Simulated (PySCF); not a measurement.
**Geometry relaxation, with input and output: C$_{4}$H$_{7}$NSi**

C$_{4}$H$_{7}$NSi, computed with PBE0-D3(BJ)/def2-SVP geometry optimisation, gas phase (PySCF 2.14.0).

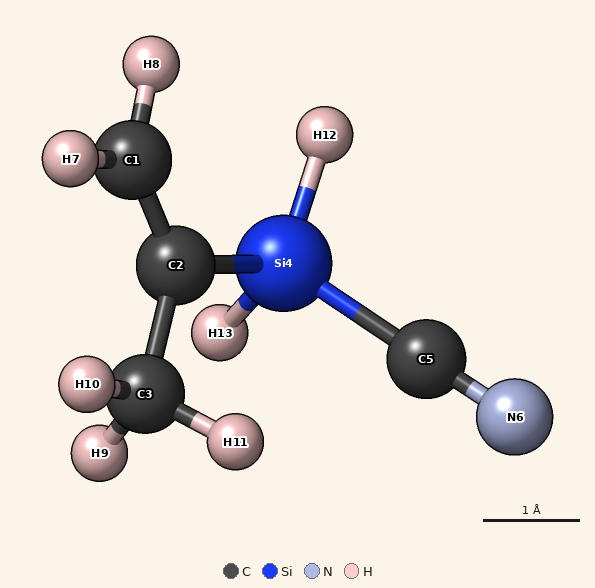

**Figure 1.** The input geometry (ball-and-stick view, seen at a tilt; atoms are numbered from 1 in the order of the input). Bond lengths as drawn: C–C 1.30 to 1.50 Å, C–H 1.06 to 1.11 Å, C–N 1.14 Å, C–Si 1.86 to 1.93 Å and H–Si 1.45 to 1.47 Å.

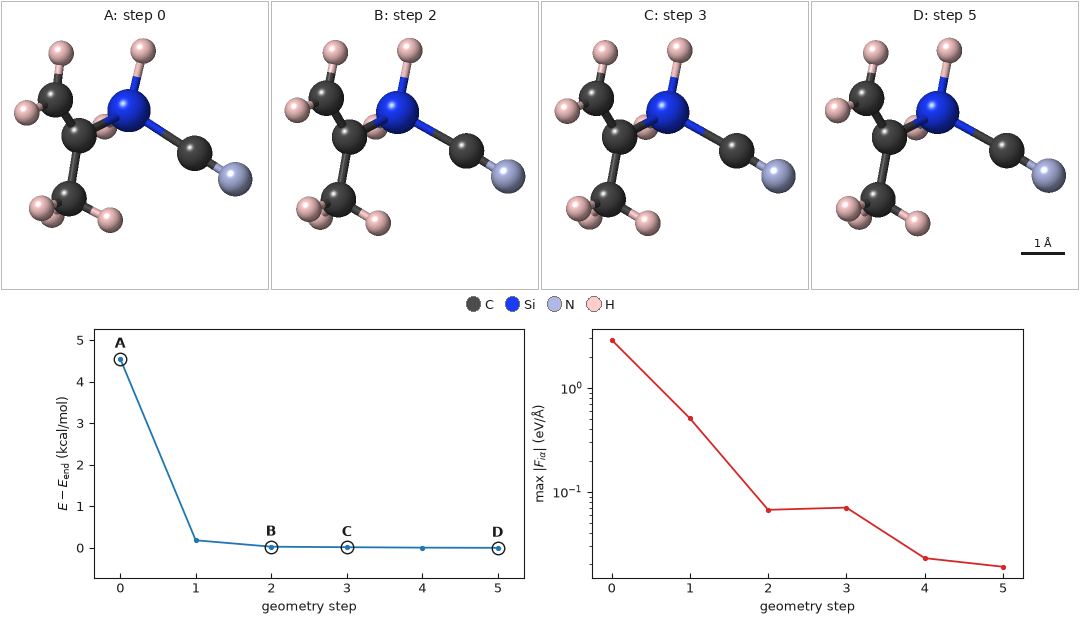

**Figure 2.** Frames of the relaxation (ball-and-stick view, seen at a tilt) above the curves, on which the letters mark them (steps are counted from 0).

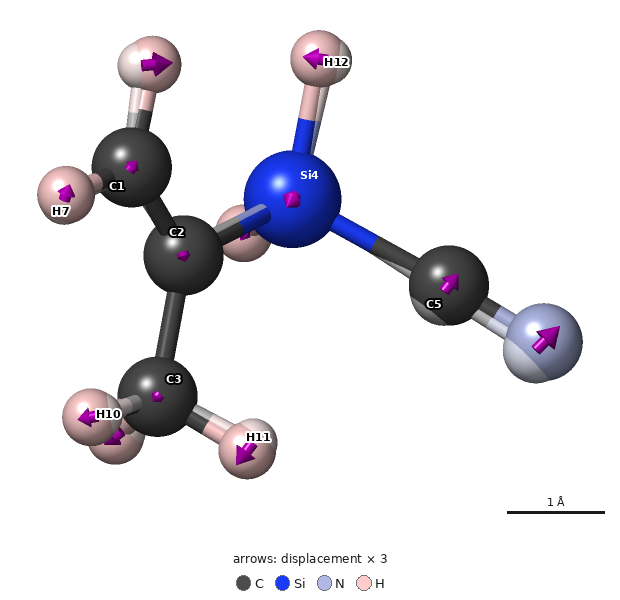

**Figure 3.** Start (faint) and end (solid) with the displacements as pink arrows, magnified 3 times (ball-and-stick view, seen at a tilt). The two geometries are laid on each other by the best rigid fit. The energy falls by 4.55 kcal/mol in 5 geometry steps. The largest force component goes from 2.9 to 0.019 eV/Å. N6 moves most after the best rigid fit: 0.12 Å. Largest moves by element: N 0.12 Å, H 0.11 Å, C 0.08 Å, Si 0.07 Å. Among the contacts that change: C2–Si4 1.926 → 1.870 Å, C1–C2 1.299 → 1.341 Å, C3–H9 1.061 → 1.103 Å, Si4–H12 1.449 → 1.488 Å. Among the angles that change: H12–Si4–H13 114.9° → 110.9°, C2–Si4–H13 109.2° → 112.6°, C2–Si4–C5 104.9° → 108.1°. (Atoms are counted from 1 in the order of the input.)

These pictures come from the run below.

### Input file
```
{"job": {"xc": "PBE0", "basis": "def2-SVP", "d3": "d3bj", "grid": 1, "shake": 0.01, "kind": "geom"}, "charge": 0, "multiplicity": 1}
C     -1.011790     1.515310     0.262270
C     -0.477470     0.369290    -0.034910
C     -1.245220    -0.916470     0.109070
Si     1.339000     0.247160    -0.661910
C      2.144450    -1.003570     0.449110
N      2.638280    -1.762520     1.145760
H     -2.040260     1.612530     0.612320
H     -0.486880     2.479000     0.152280
H     -1.287460    -1.426150    -0.820250
H     -2.236710    -0.742020     0.496150
H     -0.714670    -1.576110     0.822340
H      2.038800     1.508590    -0.527530
H      1.345760    -0.321920    -2.015030
```

The first line tells a small driver script what to run in PySCF; the rest is the geometry in Å.

Command:
```bash
OMP_NUM_THREADS=1 python <driver script> task.json out
```

### The program's output
```
step   0  E = -500.22643444  max force = 0.056497
step   1  E = -500.23339549  max force = 0.009924
step   2  E = -500.23364257  max force = 0.001305
step   3  E = -500.23366165  max force = 0.001370
step   4  E = -500.23367841  max force = 0.000448
step   5  E = -500.23368576  max force = 0.000369
optimisation converged
```

### Trajectory as extended XYZ (Å, eV, eV/Å), 6 frames, from step=0 to step=5
```
13
Properties=species:S:1:pos:R:3:forces:R:3 step=0 energy=-13611.85461
C    -1.0118    1.5153    0.2623   -0.6380   2.9052   0.3501
C    -0.4775    0.3693   -0.0349    1.4987  -2.3056  -0.7200
C    -1.2452   -0.9165    0.1091    1.2479   0.5069   1.2158
Si    1.3390    0.2472   -0.6619   -1.6362  -0.4694   0.6664
C     2.1444   -1.0036    0.4491   -0.7236   1.4935  -1.3881
N     2.6383   -1.7625    1.1458    0.9482  -1.5645   1.4230
H    -2.0403    1.6125    0.6123   -0.2441  -0.1038   0.0922
H    -0.4869    2.4790    0.1523    0.0029  -0.2462   0.0699
H    -1.2875   -1.4262   -0.8203   -0.2056  -0.8262  -1.2975
H    -2.2367   -0.7420    0.4961   -0.7317   0.1127   0.1528
H    -0.7147   -1.5761    0.8223   -0.1235  -0.0389  -0.1220
H     2.0388    1.5086   -0.5275    0.4161   0.6334  -0.0255
H     1.3458   -0.3219   -2.0150    0.1891  -0.0970  -0.4171
13
Properties=species:S:1:pos:R:3:forces:R:3 step=1 energy=-13612.04402
C    -1.1159    1.6080    0.4479    0.1876  -0.5103  -0.0390
C    -0.6032    0.4025    0.1330    0.0128   0.3427   0.0089
C    -1.3844   -0.8693    0.2411   -0.1797  -0.2001  -0.2558
Si    1.1644    0.2911   -0.4873    0.0032   0.2430  -0.0156
C     2.0963   -0.9122    0.5842   -0.0181  -0.1230   0.1566
N     2.6078   -1.6757    1.2931    0.0011   0.0551  -0.0777
H    -2.1496    1.7024    0.7985   -0.0352   0.0387   0.0017
H    -0.5259    2.5233    0.3933    0.0477   0.1290  -0.0429
H    -1.4434   -1.3980   -0.7353    0.0001   0.1616   0.2365
H    -2.4120   -0.6866    0.5964    0.0601  -0.0150  -0.0346
H    -0.9015   -1.5716    0.9374    0.0390  -0.0368   0.0642
H     1.8757    1.6004   -0.3991   -0.0680  -0.0483   0.0126
H     1.2681   -0.2481   -1.8724   -0.0505  -0.0366  -0.0149
13
Properties=species:S:1:pos:R:3:forces:R:3 step=2 energy=-13612.05075
C    -1.1042    1.6014    0.4503    0.0402  -0.0353  -0.0208
C    -0.6014    0.3986    0.1350   -0.0200  -0.0087  -0.0026
C    -1.3820   -0.8786    0.2394   -0.0409  -0.0419  -0.0131
Si    1.1584    0.3004   -0.4838    0.0671   0.0586  -0.0457
C     2.0880   -0.9084    0.5901   -0.0356  -0.0167   0.0442
N     2.6039   -1.6734    1.2933    0.0223   0.0054  -0.0250
H    -2.1367    1.7169    0.8015   -0.0066  -0.0073   0.0009
H    -0.5093    2.5168    0.3720   -0.0170   0.0095   0.0157
H    -1.4414   -1.3959   -0.7345    0.0047   0.0392   0.0328
H    -2.4084   -0.6997    0.5940    0.0049   0.0060   0.0012
H    -0.8958   -1.5835    0.9348   -0.0003   0.0164   0.0010
H     1.8554    1.6126   -0.3912   -0.0134  -0.0052   0.0072
H     1.2498   -0.2412   -1.8702   -0.0053  -0.0198   0.0042
13
Properties=species:S:1:pos:R:3:forces:R:3 step=3 energy=-13612.05127
C    -1.1037    1.5943    0.4505    0.0066   0.0705   0.0013
C    -0.5961    0.3960    0.1320   -0.0299  -0.0509   0.0058
C    -1.3865   -0.8754    0.2401    0.0354  -0.0248   0.0107
Si    1.1650    0.3020   -0.4869    0.0146  -0.0086  -0.0160
C     2.0941   -0.9054    0.5910   -0.0335   0.0147   0.0125
N     2.6154   -1.6691    1.2913    0.0234  -0.0063  -0.0100
H    -2.1387    1.6956    0.7995    0.0069   0.0198   0.0056
H    -0.5183    2.5171    0.3793   -0.0170  -0.0139   0.0061
H    -1.4516   -1.3893   -0.7326   -0.0022  -0.0189  -0.0252
H    -2.4104   -0.6871    0.5962   -0.0005   0.0104   0.0062
H    -0.9039   -1.5822    0.9360   -0.0054   0.0065  -0.0084
H     1.8560    1.6161   -0.3945   -0.0015   0.0068   0.0030
H     1.2551   -0.2465   -1.8711    0.0030  -0.0051   0.0083
13
Properties=species:S:1:pos:R:3:forces:R:3 step=4 energy=-13612.05172
C    -1.1031    1.5951    0.4512   -0.0080   0.0200   0.0113
C    -0.5997    0.3945    0.1321    0.0067  -0.0230  -0.0055
C    -1.3866   -0.8794    0.2385    0.0083   0.0188   0.0088
Si    1.1622    0.3026   -0.4873   -0.0009  -0.0107  -0.0033
C     2.0937   -0.9013    0.5925   -0.0223   0.0113   0.0113
N     2.6207   -1.6630    1.2906    0.0181  -0.0038  -0.0089
H    -2.1365    1.7037    0.8029    0.0003   0.0015   0.0026
H    -0.5142    2.5151    0.3813   -0.0023  -0.0042  -0.0035
H    -1.4517   -1.3916   -0.7352   -0.0019  -0.0133  -0.0178
H    -2.4102   -0.6925    0.5964   -0.0032   0.0000   0.0042
H    -0.9019   -1.5857    0.9329    0.0008   0.0008  -0.0017
H     1.8497    1.6186   -0.3957    0.0010   0.0048  -0.0009
H     1.2539   -0.2499   -1.8696    0.0033  -0.0020   0.0034
13
Properties=species:S:1:pos:R:3:forces:R:3 step=5 energy=-13612.05192
C    -1.1039    1.5932    0.4538   -0.0031  -0.0012   0.0082
C    -0.6017    0.3922    0.1321    0.0045   0.0062  -0.0082
C    -1.3883   -0.8818    0.2368   -0.0032   0.0190   0.0021
Si    1.1603    0.3028   -0.4879   -0.0070  -0.0069   0.0044
C     2.0971   -0.8948    0.5941   -0.0105   0.0040   0.0113
N     2.6338   -1.6531    1.2886    0.0103   0.0017  -0.0088
H    -2.1359    1.7046    0.8089   -0.0013  -0.0114  -0.0024
H    -0.5143    2.5124    0.3830    0.0066   0.0021  -0.0023
H    -1.4555   -1.3923   -0.7383   -0.0004  -0.0028  -0.0011
H    -2.4110   -0.6948    0.5975   -0.0002  -0.0056   0.0008
H    -0.9022   -1.5890    0.9290    0.0019  -0.0065   0.0013
H     1.8434    1.6214   -0.3990    0.0007   0.0014  -0.0041
H     1.2545   -0.2545   -1.8679    0.0018   0.0001  -0.0011
```

### Results in brief

| quantity | value |
| --- | --- |
| outcome | converged |
| total energy | −500.233686 hartree |
| dipole moment | 3.77 D |
| point group | C1 |
| hardware | 1 CPU thread, shared host |
| wall time | 35 s |
| peak memory | 0.51 GiB |

Hardware: one thread of Arm Neoverse V1. The machine was shared with other jobs.
